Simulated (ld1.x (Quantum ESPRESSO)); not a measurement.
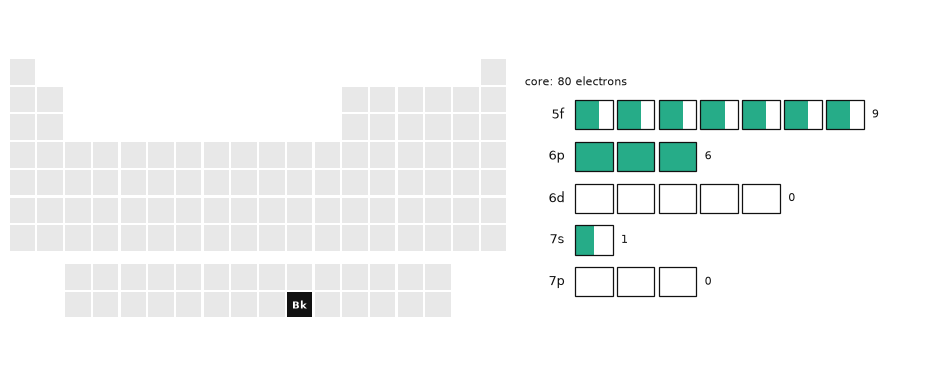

Left, the place of berkelium in the periodic table; right, the valence shells of the reference configuration: a box for each of the 2l + 1 orbitals, shaded by the share of the shell that is filled, with the electron count at the right.

Bk: pseudopotential generation (part 1 of 2)

System: berkelium (Bk, Z = 97), core [Xe] 4f14 5d10 6s2, reference valence 5f9 6p6 6d0 7s1 7p0 (an ion of charge +1), valence charge 17.
Method: PAW potential, PBEsol, fully relativistic, made with ld1.x (Quantum ESPRESSO) 7.5.

Input file:
```
 &input
   title='Bk', zed=97., rel=2, dft='PBESOL', iswitch=3,
   config='[Rn] 5f9 6d0 7s1 7p0', rel_dist='average',
   nld=7, rlderiv=4.40, eminld=-4.0, emaxld=5.0, deld=0.02
 /
 &inputp
   pseudotype=3, lpaw=.true., tm=.true., lloc=-2, rcloc=3.00,
   nlcc=.true., new_core_ps=.true., rcore=0.50,
   which_augfun='PSQ', rmatch_augfun_nc=.true.,
   file_pseudopw='Bk.UPF', file_wfcaegen='ae.wfc', file_wfcncgen='nc.wfc', file_beta='beta', file_chi='chi', file_wfcusgen='us.wfc'
 /
8
7S  1  0   1.00   0.00  3.55  3.75  0.0
7S  1  0   0.00   0.05  3.55  3.75  0.0
6P  2  1   6.00   0.00  2.25  2.60  0.0
7P  3  1   0.00   0.00  2.25  2.60  0.0
6D  3  2   0.00   0.00  3.55  4.05  0.0
6D  3  2   0.00   3.55  3.55  4.05  0.0
5F  4  3   9.00   0.00  0.80  1.00  0.0
5F  4  3   0.00  -0.10  0.80  1.00  0.0
 &test
   configts(1)='5f9 6p6 6d0 7s1 7p0'
 /
```

Input of the test run:
```
 &input
   title='Bk', zed=97., rel=2, dft='PBESOL', iswitch=2,
   config='[Rn] 5f9 6d0 7s1 7p0', rel_dist='average'
 /
 &test
   file_pseudo='Bk.UPF', nconf=8,
   configts(1)='5f9 6p6 6d0 7s1 7p0',
   configts(2)='5f9 6p6 6d0 7s2 7p0',
   configts(3)='5f9 6p6 6d0 7s0 7p0',
   configts(4)='5f8 6p6 6d0 7s0 7p0',
   configts(5)='5f8 6p6 6d0 7s2 7p0',
   configts(6)='5f9 6p6 6d0 7s0 7p2',
   configts(7)='5f9 6p6 6d0 7s1 7p1',
   configts(8)='5f9 6p6 6d0.5 7s1.5 7p0'
 /
```

Hardware: 1 CPU thread, shared host.

Run as:
```bash
ld1.x < Bk.in > Bk.out
```

The program's output:
```
     Program LD1 v.7.5
     --------------------------- All-electron run ----------------------------

     Bk
     dirac relativistic calculation

     atomic number is 97.00
     dft =PBESOL   lsd =0 sic =0 latt =0  beta=0.20 tr2=1.0E-14
     Exchange-correlation= PBESOL
                           (   1   4  10   8   0   0   0)
     mesh =1295 r(mesh) =  99.51307 a.u. xmin = -7.00 dx = 0.01250
     1 Ry =  13.60569312 eV, c = 137.03599908

     n l j   nl                  e(Ry)          e(Ha)          e(eV)
     Spin orbit split results
     1 0 0.5 1S 1( 2.00)     -9699.9851     -4849.9926   -131975.0210
     2 0 0.5 2S 1( 2.00)     -1849.1382      -924.5691    -25158.8071
     2 1 0.5 2P 1( 2.00)     -1785.3350      -892.6675    -24290.7195
     2 1 1.5 2P 1( 4.00)     -1417.8420      -708.9210    -19290.7225
     3 0 0.5 3S 1( 2.00)      -474.8358      -237.4179     -6460.4696
     3 1 0.5 3P 1( 2.00)      -445.9739      -222.9870     -6067.7843
     3 1 1.5 3P 1( 4.00)      -360.1124      -180.0562     -4899.5785
     4 0 0.5 4S 1( 2.00)      -124.9199       -62.4599     -1699.6218
     4 1 0.5 4P 1( 2.00)      -111.7475       -55.8737     -1520.4016
     4 1 1.5 4P 1( 4.00)       -88.7603       -44.3802     -1207.6458
     3 2 1.5 3D 1( 4.00)      -315.6608      -157.8304     -4294.7841
     3 2 2.5 3D 1( 6.00)      -298.8106      -149.4053     -4065.5251
     5 0 0.5 5S 1( 2.00)       -28.6778       -14.3389      -390.1812
     5 1 0.5 5P 1( 2.00)       -23.3667       -11.6833      -317.9199
     5 1 1.5 5P 1( 4.00)       -17.5723        -8.7861      -239.0833
     4 2 1.5 4D 1( 4.00)       -68.1851       -34.0925      -927.7051
     4 2 2.5 4D 1( 6.00)       -64.0453       -32.0227      -871.3808
     6 0 0.5 6S 1( 2.00)        -4.4677        -2.2339       -60.7867
     5 2 1.5 5D 1( 4.00)        -9.8663        -4.9332      -134.2384
     5 2 2.5 5D 1( 6.00)        -9.0058        -4.5029      -122.5300
     4 3 2.5 4F 1( 6.00)       -36.9347       -18.4674      -502.5227
     4 3 3.5 4F 1( 8.00)       -35.8083       -17.9042      -487.1972
     6 1 0.5 6P 1( 2.00)        -2.9191        -1.4596       -39.7167
     6 1 1.5 6P 1( 4.00)        -2.0251        -1.0125       -27.5525
     5 3 2.5 5F 1( 3.86)        -0.7948        -0.3974       -10.8141
     5 3 3.5 5F 1( 5.14)        -0.6875        -0.3438        -9.3544
     6 2 1.5 6D 1( 0.00)        -0.5114        -0.2557        -6.9577
     6 2 2.5 6D 1( 0.00)        -0.4678        -0.2339        -6.3645
     7 0 0.5 7S 1( 1.00)        -0.6805        -0.3402        -9.2581
     7 1 0.5 7P 1( 0.00)        -0.4296        -0.2148        -5.8451
     7 1 1.5 7P 1( 0.00)        -0.3537        -0.1768        -4.8122
     Averaged results
     1 0     1S 1( 2.00)     -9699.9851     -4849.9926   -131975.0210
     2 0     2S 1( 2.00)     -1849.1382      -924.5691    -25158.8071
     2 1     2P 1( 6.00)     -1540.3396      -770.1698    -20957.3882
     3 0     3S 1( 2.00)      -474.8358      -237.4179     -6460.4696
     3 1     3P 1( 6.00)      -388.7329      -194.3664     -5288.9804
     4 0     4S 1( 2.00)      -124.9199       -62.4599     -1699.6218
     4 1     4P 1( 6.00)       -96.4227       -48.2114     -1311.8977
     3 2     3D 1(10.00)      -305.5507      -152.7753     -4157.2287
     5 0     5S 1( 2.00)       -28.6778       -14.3389      -390.1812
     5 1     5P 1( 6.00)       -19.5038        -9.7519      -265.3622
     4 2     4D 1(10.00)       -65.7012       -32.8506      -893.9105
     6 0     6S 1( 2.00)        -4.4677        -2.2339       -60.7867
     5 2     5D 1(10.00)        -9.3500        -4.6750      -127.2133
     4 3     4F 1(14.00)       -36.2911       -18.1455      -493.7653
     6 1     6P 1( 6.00)        -2.3231        -1.1615       -31.6072
     5 3     5F 1( 9.00)        -0.7335        -0.3668        -9.9800
     6 2     6D 1( 0.00)        -0.4852        -0.2426        -6.6018
     7 0     7S 1( 1.00)        -0.6805        -0.3402        -9.2581
     7 1     7P 1( 0.00)        -0.3790        -0.1895        -5.1565

     final scf error:  5.7E-15 reached in  37 iterations

     Etot =  -64442.423670 Ry,  -32221.211835 Ha, -876783.840559 eV

     Ekin =   81719.243043 Ry,   40859.621522 Ha, 1111846.943088 eV
     Encl = -168923.112817 Ry,  -84461.556409 Ha,-2298316.034375 eV
     Eh   =   23804.138639 Ry,   11902.069320 Ha,  323871.805382 eV
     Exc  =   -1042.692535 Ry,    -521.346268 Ha,  -14186.554654 eV

     normalization and overlap integrals

     s(1S/1S) =  1.000000  <r> =   0.0126  <r2> =    0.0002  r(max) =   0.0074
     s(2S/2S) =  1.000000  <r> =   0.0519  <r2> =    0.0033  r(max) =   0.0445
     s(2P/2P) =  1.000000  <r> =   0.0418  <r2> =    0.0022  r(max) =   0.0322
     s(2P/2P) =  1.000000  <r> =   0.0527  <r2> =    0.0034  r(max) =   0.0408
     s(3S/3S) =  1.000000  <r> =   0.1356  <r2> =    0.0212  r(max) =   0.1256
     s(3P/3P) =  1.000000  <r> =   0.1271  <r2> =    0.0190  r(max) =   0.1165
     s(3P/3P) =  1.000000  <r> =   0.1467  <r2> =    0.0250  r(max) =   0.1354
     s(4S/4S) =  1.000000  <r> =   0.2934  <r2> =    0.0974  r(max) =   0.2795
     s(4P/4P) =  1.000000  <r> =   0.2909  <r2> =    0.0965  r(max) =   0.2760
     s(4P/4P) =  1.000000  <r> =   0.3289  <r2> =    0.1229  r(max) =   0.3128
     s(3D/3D) =  1.000000  <r> =   0.1261  <r2> =    0.0187  r(max) =   0.1041
     s(3D/3D) =  1.000000  <r> =   0.1318  <r2> =    0.0202  r(max) =   0.1095
     s(5S/5S) =  1.000000  <r> =   0.6013  <r2> =    0.4044  r(max) =   0.5771
     s(5P/5P) =  1.000000  <r> =   0.6217  <r2> =    0.4343  r(max) =   0.5917
     s(5P/5P) =  1.000000  <r> =   0.7023  <r2> =    0.5538  r(max) =   0.6622
     s(4D/4D) =  1.000000  <r> =   0.3235  <r2> =    0.1205  r(max) =   0.3013
     s(4D/4D) =  1.000000  <r> =   0.3345  <r2> =    0.1287  r(max) =   0.3089
     s(6S/6S) =  1.000000  <r> =   1.3311  <r2> =    1.9820  r(max) =   1.2066
     s(5D/5D) =  1.000000  <r> =   0.7743  <r2> =    0.6812  r(max) =   0.7049
     s(5D/5D) =  1.000000  <r> =   0.8023  <r2> =    0.7315  r(max) =   0.7318
     s(4F/4F) =  1.000000  <r> =   0.3190  <r2> =    0.1186  r(max) =   0.2593
     s(4F/4F) =  1.000000  <r> =   0.3243  <r2> =    0.1224  r(max) =   0.2659
     s(6P/6P) =  1.000000  <r> =   1.4899  <r2> =    2.5018  r(max) =   1.3169
     s(6P/6P) =  1.000000  <r> =   1.7611  <r2> =    3.5046  r(max) =   1.5300
     s(5F/5F) =  1.000000  <r> =   1.2173  <r2> =    1.8549  r(max) =   0.8939
     s(5F/5F) =  1.000000  <r> =   1.2671  <r2> =    2.0317  r(max) =   0.9051
     s(6D/6D) =  1.000000  <r> =   2.9100  <r2> =   10.0368  r(max) =   2.1985
     s(6D/6D) =  1.000000  <r> =   3.1038  <r2> =   11.4179  r(max) =   2.3403
     s(7S/7S) =  1.000000  <r> =   3.6070  <r2> =   14.6102  r(max) =   3.1591
     s(7P/7P) =  1.000000  <r> =   4.5031  <r2> =   22.8598  r(max) =   3.9071
     s(7P/7P) =  1.000000  <r> =   5.2076  <r2> =   30.4639  r(max) =   4.5394

     ------------------------ End of All-electron run ------------------------

     --------------------- Generating PAW atomic setup --------------------

      Generating local potential from pseudized AE potential:
      Matching radius rcloc =   3.0000
      Enforcing V''(0)=0 (lloc=-2)

      Local pseudo, rcloc= 3.005 Estimated cut-off energy=     3.58 Ry

      Computing core charge for nlcc:

       r > 0.50 : true rho core
      Core charge pseudized with two Bessel functions
      Integrated core pseudo-charge :  46.99

     Fully relativistic calculation: |psi|^2

     Wfc 7S LC norm =  0.99995440 SC norm =  0.00004484 missing  0.00000076
     Speed at rcutus      0.267 a.u.,  v/c =  0.001947,  (v/c)^2 =  0.00000379

     Wfc 6P LC norm =  0.99971606 SC norm =  0.00028394 missing  0.00000000
     Speed at rcutus      0.327 a.u.,  v/c =  0.002383,  (v/c)^2 = -0.00000568

     Wfc 6P LC norm =  0.99979887 SC norm =  0.00020112 missing  0.00000001
     Speed at rcutus      0.260 a.u.,  v/c =  0.001896,  (v/c)^2 = -0.00000359

     Wfc 7P LC norm =  0.99997170 SC norm =  0.00002814 missing  0.00000016
     Speed at rcutus      0.393 a.u.,  v/c =  0.002869,  (v/c)^2 =  0.00000823

     Wfc 7P LC norm =  0.99997803 SC norm =  0.00001995 missing  0.00000202
     Speed at rcutus      0.204 a.u.,  v/c =  0.001492,  (v/c)^2 =  0.00000223

     Wfc 6D LC norm =  0.99993068 SC norm =  0.00006929 missing  0.00000003
     Speed at rcutus      0.210 a.u.,  v/c =  0.001534,  (v/c)^2 =  0.00000235

     Wfc 6D LC norm =  0.99994014 SC norm =  0.00005883 missing  0.00000103
     Speed at rcutus      0.241 a.u.,  v/c =  0.001758,  (v/c)^2 =  0.00000309

     Wfc 5F LC norm =  0.99957096 SC norm =  0.00042904 missing  0.00000000
     Speed at rcutus      3.624 a.u.,  v/c =  0.026443,  (v/c)^2 =  0.00069924

     Wfc 5F LC norm =  0.99959586 SC norm =  0.00040411 missing  0.00000003
     Speed at rcutus      3.585 a.u.,  v/c =  0.026162,  (v/c)^2 =  0.00068443
      Wfc-us  7S rcutus= 3.763  Estimated cut-off energy=     3.37 Ry
      Wfc-us  7S rcutus= 3.763  Estimated cut-off energy=     5.25 Ry
      Wfc-us  6P rcutus= 2.586  Estimated cut-off energy=    13.10 Ry
      Wfc-us  6P rcutus= 2.586  Estimated cut-off energy=    12.65 Ry
      Wfc-us  7P rcutus= 2.586  Estimated cut-off energy=    24.47 Ry
      Wfc-us  7P rcutus= 2.586  Estimated cut-off energy=    22.92 Ry
      Wfc-us  6D rcutus= 4.056  Estimated cut-off energy=     7.16 Ry
      Wfc-us  6D rcutus= 4.056  Estimated cut-off energy=     7.11 Ry
      Wfc-us  6D rcutus= 4.056  Estimated cut-off energy=    12.61 Ry
      Wfc-us  6D rcutus= 4.056  Estimated cut-off energy=    12.32 Ry
      Wfc-us  5F rcutus= 1.000  Estimated cut-off energy=   153.78 Ry
      Wfc-us  5F rcutus= 1.000  Estimated cut-off energy=   153.45 Ry
      Wfc-us  5F rcutus= 1.000  Estimated cut-off energy=   155.35 Ry
      Wfc-us  5F rcutus= 1.000  Estimated cut-off energy=   154.72 Ry

     Required augmentation: PSQ   radius:    4.050000

     Q pseudized with Bessel functions
     Expected ecutrho=     829.4658 due to l1=  3   l2=  3

     Estimated PAW energy =-1181.490525 Ryd

     The PAW screened D coefficients
     0.97197     0.81789     0.00000     0.00000     0.00000     0.00000
     0.00000     0.00000     0.00000     0.00000     0.00000     0.00000
     0.00000     0.00000
     0.81789     0.70346     0.00000     0.00000     0.00000     0.00000
     0.00000     0.00000     0.00000     0.00000     0.00000     0.00000
     0.00000     0.00000
     0.00000     0.00000    -2.78208     0.00000    -0.70070     0.00000
     0.00000     0.00000     0.00000     0.00000     0.00000     0.00000
     0.00000     0.00000
     0.00000     0.00000     0.00000    -1.54325     0.00000    -0.41928
     0.00000     0.00000     0.00000     0.00000     0.00000     0.00000
     0.00000     0.00000
     0.00000     0.00000    -0.70070     0.00000    -1.17946     0.00000
     0.00000     0.00000     0.00000     0.00000     0.00000     0.00000
     0.00000     0.00000
     0.00000     0.00000     0.00000    -0.41928     0.00000    -0.28950
     0.00000     0.00000     0.00000     0.00000     0.00000     0.00000
     0.00000     0.00000
     0.00000     0.00000     0.00000     0.00000     0.00000     0.00000
    -0.33487     0.00000     0.03668     0.00000     0.00000     0.00000
     0.00000     0.00000
     0.00000     0.00000     0.00000     0.00000     0.00000     0.00000
     0.00000    -0.26398     0.00000     0.02772     0.00000     0.00000
     0.00000     0.00000
     0.00000     0.00000     0.00000     0.00000     0.00000     0.00000
     0.03668     0.00000     0.46108     0.00000     0.00000     0.00000
     0.00000     0.00000
     0.00000     0.00000     0.00000     0.00000     0.00000     0.00000
     0.00000     0.02772     0.00000     0.45240     0.00000     0.00000
     0.00000     0.00000
     0.00000     0.00000     0.00000     0.00000     0.00000     0.00000
     0.00000     0.00000     0.00000     0.00000   -13.52261     0.00000
   -10.04578     0.00000
     0.00000     0.00000     0.00000     0.00000     0.00000     0.00000
     0.00000     0.00000     0.00000     0.00000     0.00000   -12.72807
     0.00000    -9.81252
     0.00000     0.00000     0.00000     0.00000     0.00000     0.00000
     0.00000     0.00000     0.00000     0.00000   -10.04578     0.00000
    -7.59705     0.00000
     0.00000     0.00000     0.00000     0.00000     0.00000     0.00000
     0.00000     0.00000     0.00000     0.00000     0.00000    -9.81252
     0.00000    -7.66167

     The PAW descreened D coefficients (US)
     0.07466    -0.18146     0.00000     0.00000     0.00000     0.00000
     0.00000     0.00000     0.00000     0.00000     0.00000     0.00000
     0.00000     0.00000
    -0.18146    -0.19865     0.00000     0.00000     0.00000     0.00000
     0.00000     0.00000     0.00000     0.00000     0.00000     0.00000
     0.00000     0.00000
     0.00000     0.00000    -1.81873     0.00000    -1.28799     0.00000
     0.00000     0.00000     0.00000     0.00000     0.00000     0.00000
     0.00000     0.00000
     0.00000     0.00000     0.00000    -1.51768     0.00000    -0.73368
     0.00000     0.00000     0.00000     0.00000     0.00000     0.00000
     0.00000     0.00000
     0.00000     0.00000    -1.28799     0.00000    -2.23435     0.00000
     0.00000     0.00000     0.00000     0.00000     0.00000     0.00000
     0.00000     0.00000
     0.00000     0.00000     0.00000    -0.73368     0.00000    -0.58729
     0.00000     0.00000     0.00000     0.00000     0.00000     0.00000
     0.00000     0.00000
     0.00000     0.00000     0.00000     0.00000     0.00000     0.00000
   -12.65736     0.00000     0.64520     0.00000     0.00000     0.00000
     0.00000     0.00000
     0.00000     0.00000     0.00000     0.00000     0.00000     0.00000
     0.00000     1.26332     0.00000     0.66136     0.00000     0.00000
     0.00000     0.00000
     0.00000     0.00000     0.00000     0.00000     0.00000     0.00000
     0.64520     0.00000     5.99279     0.00000     0.00000     0.00000
     0.00000     0.00000
     0.00000     0.00000     0.00000     0.00000     0.00000     0.00000
     0.00000     0.66136     0.00000    -0.39953     0.00000     0.00000
     0.00000     0.00000
     0.00000     0.00000     0.00000     0.00000     0.00000     0.00000
     0.00000     0.00000     0.00000     0.00000   -13.32698     0.00000
    -9.89144     0.00000
     0.00000     0.00000     0.00000     0.00000     0.00000     0.00000
     0.00000     0.00000     0.00000     0.00000     0.00000   -12.55703
     0.00000    -9.67378
     0.00000     0.00000     0.00000     0.00000     0.00000     0.00000
     0.00000     0.00000     0.00000     0.00000    -9.89144     0.00000
    -7.47409     0.00000
     0.00000     0.00000     0.00000     0.00000     0.00000     0.00000
     0.00000     0.00000     0.00000     0.00000     0.00000    -9.67378
     0.00000    -7.54838

     ------------------- End of pseudopotential generation -------------------
```

(Continued in part 2.) Outcome of the run: generated, with a spurious state above the valence levels.

Timing: the calculation behind this took 2.4 s (wall time) on one thread (processor not recorded).
